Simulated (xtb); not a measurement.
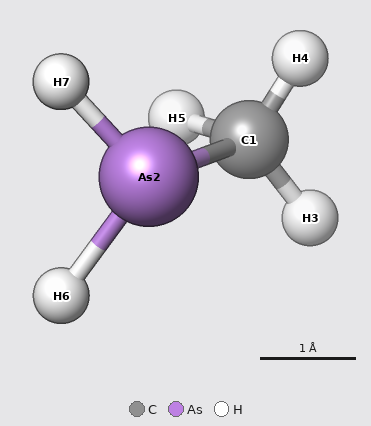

The structure as given in the input (ball-and-stick view, seen at a tilt; atoms are numbered from 1 in the order of the input). Bond lengths as drawn: As–C 1.94 Å, As–H 1.38 to 1.60 Å and C–H 1.02 to 1.15 Å.

## CH5As (charge +1): geometry relaxation (part 1 of 2)

CH5As, charge +1, multiplicity 2, SMILES C[AsH2+], computed with GFN2-xTB (xtb 6.7.1 later snapshot).

### Input (struc.tmol)
```
$coord
     -0.062795599121     -1.551219483922     -0.420161706549  c
      1.151939251049      1.643891653073      0.895427826893  as
     -0.413831124032     -3.007404641036      1.015576613896  h
      1.089351521802     -2.207351291653     -1.810074168473  h
     -1.952899668972     -1.082624096798     -1.390932914031  h
     -1.005561065436      2.613642408447      2.792882931368  h
      1.153526620994      3.473883534900     -0.967577570331  h
$end
```

### File xcontrol
```
$opt
   hessian=old
$end
```

Run as:
```bash
xtb struc.tmol --gfn 2 -o tight --input xcontrol -c 1 --uhf 1 -P 1 > run.log
```

### Log
```
* xtb version 6.7.1
   ID    Z sym.   atoms
    1    6 c      1
    2   33 as     2
    3    1 h      3-7

           -------------------------------------------------
          |                Calculation Setup                |
           -------------------------------------------------

          program call               : xtb struc.tmol --gfn 2 -o tight --input xcontrol -c 1 --uhf 1 -P 1
          coordinate file            : struc.tmol
          omp threads                :                     1

           -------------------------------------------------
          |                 G F N 2 - x T B                 |
           -------------------------------------------------

      * Hamiltonian:
        H0-scaling (s, p, d)           1.850000    2.230000    2.230000
        zeta-weighting                 0.500000
      * Dispersion:
        s8                             2.700000
        a1                             0.520000
        a2                             5.000000
        s9                             5.000000
      * Repulsion:
        kExp                           1.500000    1.000000
        rExp                           1.000000
      * Coulomb:
        alpha                          2.000000
        third order                    shell-resolved
        anisotropic                    true
        a3                             3.000000
        a5                             4.000000
        cn-shift                       1.200000
        cn-exp                         4.000000
        max-rad                        5.000000

          ...................................................
          :                      SETUP                      :
          :.................................................:
          :  # basis functions                  19          :
          :  # atomic orbitals                  18          :
          :  # shells                           10          :
          :  # electrons                        13          :
          :  max. iterations                   250          :
          :  Hamiltonian                  GFN2-xTB          :
          :  restarted?                      false          :
          :  GBSA solvation                  false          :
          :  PC potential                    false          :
          :  electronic temp.          300.0000000     K    :
          :  accuracy                    1.0000000          :
          :  -> integral cutoff          0.2500000E+02      :
          :  -> integral neglect         0.1000000E-07      :
          :  -> SCF convergence          0.1000000E-05 Eh   :
          :  -> wf. convergence          0.1000000E-03 e    :
          :  Broyden damping             0.4000000          :
          :  net charge                          1          :
          :  unpaired electrons                  1          :
          ...................................................

 iter      E             dE          RMSdq      gap      omega  full diag
   1     -6.5934428 -0.659344E+01  0.747E+00    5.94       0.0  T
   2     -6.5955008 -0.205799E-02  0.424E+00    6.03       1.0  T
   3     -6.5951999  0.300865E-03  0.538E-01    6.23       1.0  T
   4     -6.5963544 -0.115442E-02  0.430E-01    6.22       1.0  T
   5     -6.5960615  0.292846E-03  0.422E-01    6.20       1.0  T
   6     -6.5963993 -0.337775E-03  0.132E-01    6.21       1.0  T
   7     -6.5964060 -0.673281E-05  0.166E-02    6.21       2.3  T
   8     -6.5964064 -0.401909E-06  0.466E-03    6.21       8.1  T
   9     -6.5964064 -0.155555E-07  0.220E-03    6.21      17.2  T
  10     -6.5964065 -0.112383E-07  0.334E-04    6.21     113.2  T
  11     -6.5964065  0.329533E-09  0.290E-04    6.21     130.4  T

   *** convergence criteria satisfied after 11 iterations ***

         #    Occupation            Energy/Eh            Energy/eV
      -------------------------------------------------------------
         1        2.0000           -0.8878514             -24.1597
         2        2.0000           -0.8103470             -22.0507
         3        2.0000           -0.7164782             -19.4964
         4        2.0000           -0.7075425             -19.2532
         5        2.0000           -0.6933096             -18.8659
         6        2.0000           -0.6799060             -18.5012
         7        1.0000           -0.6198250             -16.8663 (HOMO)
         8                         -0.3914724             -10.6525 (LUMO)
         9                         -0.3493315              -9.5058
        10                         -0.2911447              -7.9225
        11                         -0.1940030              -5.2791
        12                         -0.1743991              -4.7456
       ...                                ...                  ...
        18                          0.7715359              20.9946
      -------------------------------------------------------------
                  HL-Gap            0.2283526 Eh            6.2138 eV
             Fermi-level           -0.5777571 Eh          -15.7216 eV

 SCC (total)                   0 d,  0 h,  0 min,  0.002 sec
 SCC setup                      ...        0 min,  0.000 sec (  2.215%)
 Dispersion                     ...        0 min,  0.000 sec (  1.677%)
 classical contributions        ...        0 min,  0.000 sec (  0.246%)
 integral evaluation            ...        0 min,  0.000 sec ( 11.808%)
 iterations                     ...        0 min,  0.001 sec ( 60.379%)
 molecular gradient             ...        0 min,  0.000 sec ( 18.862%)
 printout                       ...        0 min,  0.000 sec (  4.365%)

         :::::::::::::::::::::::::::::::::::::::::::::::::::::
         ::                     SUMMARY                     ::
         :::::::::::::::::::::::::::::::::::::::::::::::::::::
         :: total energy              -6.516276530714 Eh    ::
         :: gradient norm              0.118586155267 Eh/a0 ::
         :: HOMO-LUMO gap              6.213789187558 eV    ::
         ::.................................................::
         :: SCC energy                -6.596406160822 Eh    ::
         :: -> isotropic ES            0.108443525379 Eh    ::
         :: -> anisotropic ES         -0.008330313151 Eh    ::
         :: -> anisotropic XC          0.004411599230 Eh    ::
         :: -> dispersion             -0.001768340559 Eh    ::
         :: repulsion energy           0.080129630108 Eh    ::
         :: add. restraining           0.000000000000 Eh    ::
         :: total charge               1.000000000000 e     ::
         :::::::::::::::::::::::::::::::::::::::::::::::::::::

      -----------------------------------------------------------
     |                   =====================                   |
     |                        A N C O P T                        |
     |                   =====================                   |
     |               Approximate Normal Coordinate               |
     |                Rational Function Optimizer                |
      -----------------------------------------------------------

          ...................................................
          :                      SETUP                      :
          :.................................................:
          :   optimization level             tight          :
          :   max. optcycles                   200          :
          :   ANC micro-cycles                  20          :
          :   degrees of freedom                15          :
          :.................................................:
          :   RF solver                   davidson          :
          :   write xtbopt.log                true          :
          :   linear?                        false          :
          :   energy convergence         0.1000000E-05 Eh   :
          :   grad. convergence          0.8000000E-03 Eh/α :
          :   maximum RF displ.          1.0000000          :
          :   Hlow (freq-cutoff)         0.1000000E-01      :
          :   Hmax (freq-cutoff)         5.0000000          :
          :   S6 in model hess.         20.0000000          :
          ...................................................

generating ANC from exact Hessian ...
Using Lindh-Hessian (1995)
 Shifting diagonal of input Hessian by    6.8042809493614699E-003
 Lowest  eigenvalues of input Hessian
    0.000000    0.000000    0.000000    0.000000    0.000000    0.000000
    0.010000    0.012652    0.019765    0.024079    0.038795    0.045572
    0.091358    0.116234    0.151995    0.261319    0.354320    0.684217
 Highest eigenvalues
    0.261319    0.354320    0.684217    0.808168    1.007868    1.239657

........................................................................
.............................. CYCLE    1 ..............................
........................................................................

 iter      E             dE          RMSdq      gap      omega  full diag
   1     -6.5964065 -0.659641E+01  0.376E-05    6.21       0.0  T
   2     -6.5964065 -0.239098E-11  0.308E-05    6.21    1228.2  T
   3     -6.5964065 -0.116884E-11  0.108E-05    6.21    3491.1  T
     SCC iter.                  ...        0 min,  0.001 sec
     gradient                   ...        0 min,  0.000 sec
 * total energy  :    -6.5162765 Eh     change       -0.3626903E-09 Eh
   gradient norm :     0.1185864 Eh/α   predicted     0.0000000E+00 (-100.00%)
   displ. norm   :     0.2021301 α      lambda       -0.1860525E-01
   maximum displ.:     0.1010125 α      in ANC's #12, #11, #6, ...

........................................................................
.............................. CYCLE    2 ..............................
........................................................................

 iter      E             dE          RMSdq      gap      omega  full diag
   1     -6.5961478 -0.659615E+01  0.116E+00    6.76       0.0  T
   2     -6.5962451 -0.972860E-04  0.697E-01    6.75       1.0  T
   3     -6.5962541 -0.901797E-05  0.104E-01    6.75       1.0  T
   4     -6.5962559 -0.175996E-05  0.526E-02    6.75       1.0  T
   5     -6.5962594 -0.350653E-05  0.144E-02    6.75       2.6  T
   6     -6.5962594 -0.343198E-07  0.253E-03    6.75      14.9  T
   7     -6.5962595 -0.228842E-08  0.711E-04    6.75      53.1  T
   8     -6.5962595 -0.396163E-10  0.377E-04    6.75     100.2  T
     SCC iter.                  ...        0 min,  0.001 sec
     gradient                   ...        0 min,  0.000 sec
 * total energy  :    -6.5277431 Eh     change       -0.1146660E-01 Eh
   gradient norm :     0.0332092 Eh/α   predicted    -0.9682695E-02 ( -15.56%)
   displ. norm   :     0.1218646 α      lambda       -0.2323301E-02
   maximum displ.:     0.0672410 α      in ANC's #6, #2, #12, ...

........................................................................
.............................. CYCLE    3 ..............................
........................................................................

 iter      E             dE          RMSdq      gap      omega  full diag
   1     -6.5970588 -0.659706E+01  0.457E-01    6.89       0.0  T
   2     -6.5970662 -0.742835E-05  0.294E-01    6.88       1.0  T
   3     -6.5970440  0.222584E-04  0.107E-01    6.88       1.0  T
   4     -6.5970719 -0.278779E-04  0.275E-02    6.88       1.4  T
   5     -6.5970722 -0.364669E-06  0.932E-03    6.88       4.1  T
   6     -6.5970722 -0.283125E-07  0.172E-03    6.88      22.0  T
   7     -6.5970723 -0.131426E-08  0.439E-04    6.88      86.0  T
   8     -6.5970723 -0.696359E-10  0.117E-04    6.88     324.1  T
     SCC iter.                  ...        0 min,  0.001 sec
     gradient                   ...        0 min,  0.000 sec
 * total energy  :    -6.5288343 Eh     change       -0.1091139E-02 Eh
   gradient norm :     0.0064278 Eh/α   predicted    -0.1178900E-02 (   8.04%)
   displ. norm   :     0.0853179 α      lambda       -0.2310762E-03
   maximum displ.:     0.0733890 α      in ANC's #2, #4, #6, ...

........................................................................
.............................. CYCLE    4 ..............................
........................................................................

 iter      E             dE          RMSdq      gap      omega  full diag
   1     -6.5962496 -0.659625E+01  0.378E-01    6.78       0.0  T
   2     -6.5962613 -0.116759E-04  0.199E-01    6.78       1.0  T
   3     -6.5962545  0.674719E-05  0.120E-01    6.78       1.0  T
   4     -6.5962692 -0.146963E-04  0.341E-02    6.78       1.1  T
   5     -6.5962698 -0.570265E-06  0.165E-02    6.78       2.3  T
   6     -6.5962699 -0.127948E-06  0.262E-03    6.78      14.4  T
   7     -6.5962699 -0.378077E-08  0.249E-04    6.78     151.7  T
   8     -6.5962699 -0.363620E-10  0.512E-05    6.78     737.9  T
     SCC iter.                  ...        0 min,  0.001 sec
     gradient                   ...        0 min,  0.000 sec
 * total energy  :    -6.5289344 Eh     change       -0.1000882E-03 Eh
   gradient norm :     0.0023894 Eh/α   predicted    -0.1163793E-03 (  16.28%)
   displ. norm   :     0.0307450 α      lambda       -0.4082141E-04
   maximum displ.:     0.0203336 α      in ANC's #2, #1, #5, ...

........................................................................
.............................. CYCLE    5 ..............................
........................................................................

 iter      E             dE          RMSdq      gap      omega  full diag
   1     -6.5957845 -0.659578E+01  0.158E-01    6.78       0.0  T
   2     -6.5957862 -0.162473E-05  0.858E-02    6.78       1.0  T
   3     -6.5957837  0.246736E-05  0.551E-02    6.78       1.0  T
   4     -6.5957872 -0.348652E-05  0.639E-03    6.78       5.9  T
   5     -6.5957872 -0.139866E-07  0.202E-03    6.78      18.7  T
   6     -6.5957872 -0.361467E-09  0.546E-04    6.78      69.3  T
   7     -6.5957872 -0.999894E-10  0.249E-04    6.78     151.7  T
     SCC iter.                  ...        0 min,  0.001 sec
     gradient                   ...        0 min,  0.000 sec
 * total energy  :    -6.5289494 Eh     change       -0.1500942E-04 Eh
   gradient norm :     0.0014605 Eh/α   predicted    -0.2043027E-04 (  36.12%)
   displ. norm   :     0.0215322 α      lambda       -0.9973495E-05
   maximum displ.:     0.0140780 α      in ANC's #5, #3, #4, ...

........................................................................
.............................. CYCLE    6 ..............................
........................................................................

 iter      E             dE          RMSdq      gap      omega  full diag
   1     -6.5958043 -0.659580E+01  0.780E-02    6.79       0.0  T
   2     -6.5958049 -0.557455E-06  0.464E-02    6.79       1.0  T
   3     -6.5958049 -0.383168E-07  0.768E-03    6.79       4.9  T
   4     -6.5958049 -0.187186E-08  0.233E-03    6.79      16.2  T
   5     -6.5958049  0.257209E-09  0.120E-03    6.79      31.4  T
   6     -6.5958049 -0.148581E-08  0.388E-04    6.79      97.3  T
   7     -6.5958049 -0.108206E-09  0.595E-05    6.79     634.9  T
     SCC iter.                  ...        0 min,  0.001 sec
     gradient                   ...        0 min,  0.000 sec
 * total energy  :    -6.5289501 Eh     change       -0.7748873E-06 Eh
   gradient norm :     0.0008232 Eh/α   predicted    -0.4987695E-05 ( 543.67%)
   displ. norm   :     0.0145794 α      lambda       -0.5812589E-05
   maximum displ.:     0.0113441 α      in ANC's #4, #3, #5, ...

........................................................................
.............................. CYCLE    7 ..............................
........................................................................
```

Run time: the xtb run behind this (7 atoms in its input) took 0.03 s (wall time) on one thread of Arm Neoverse V1. The host was shared with other jobs, which can slow a run.
